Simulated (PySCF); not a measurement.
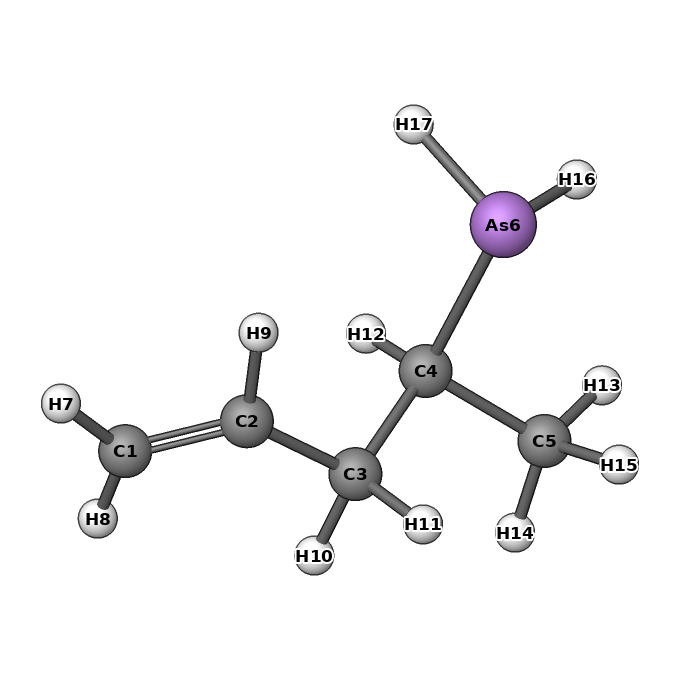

The questions are on isotropic NMR shieldings of the H atoms. Geometry: a frame of a GFN2-xTB molecular-dynamics simulation, not a minimum. Method: GIAO PBE0/pcSseg-1 NMR shielding, non-relativistic, gas phase (PySCF 2.14.0).

Give the isotropic NMR shieldings of the H atoms atom by atom.

```
atom  σ (ppm)
  H7    25.87
  H8    27.02
  H9    24.86
 H10    29.36
 H11    29.55
 H12    28.91
 H13    29.63
 H14    29.71
 H15    29.48
 H16    29.56
 H17    29.08
```

Cost: the PBE0/pcSseg-1 NMR shielding run behind this (17 atoms in its input) needed 58 s of wall time on one thread (processor not recorded).
